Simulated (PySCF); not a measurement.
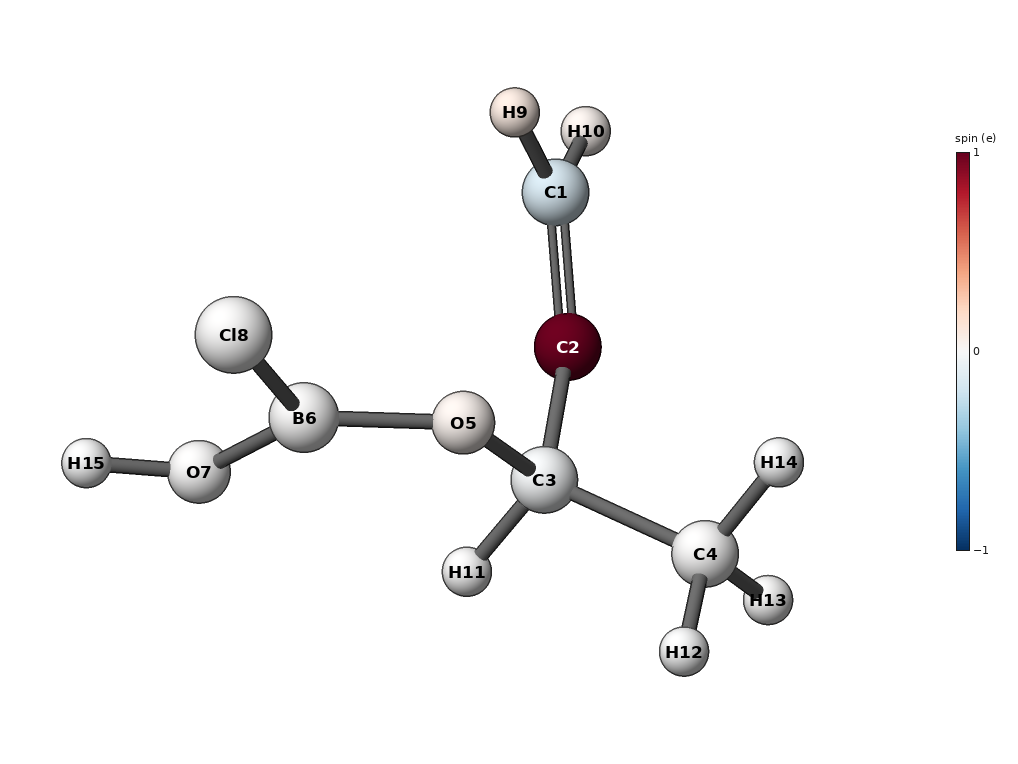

Atoms are coloured by their Mulliken spin populations. Charge 0, doublet. The geometry was computed by an optimisation with GFN2-xTB. No frequency run is at hand to confirm it as a minimum. Level of theory: UKS B3LYP, pcH-1 on B C Cl H O, non-relativistic (PySCF 2.14.0).

Q: Which atom carries the largest spin population?

A: C2 (0.98 e).

Q: Which atom has the lowest spin population?

A: C1 (−0.16 e); a negative value comes from spin polarisation.

Give the Mulliken spin populations atom by atom.

| atom | value (e) |
| --- | --- |
| C1 | −0.16 |
| C2 | 0.98 |
| C3 | −0.02 |
| C4 | 0.00 |
| O5 | 0.05 |
| B6 | 0.00 |
| O7 | 0.00 |
| Cl8 | 0.00 |
| H9 | 0.09 |
| H10 | 0.05 |
| H11 | 0.01 |
| H12 | 0.00 |
| H13 | 0.00 |
| H14 | 0.00 |
| H15 | 0.00 |

Mulliken values depend strongly on the basis set. The geometry is semi-empirical. Around B such bond lengths and angles can be off by a tenth of an ångström or more and by several degrees, and values that hang on the shape move with them.

Cost: the PySCF run behind this (15 atoms in its input) took 91 s on one thread of Arm Neoverse V2, with a peak memory of 0.97 GiB. The host was shared with other jobs, which can slow a run.
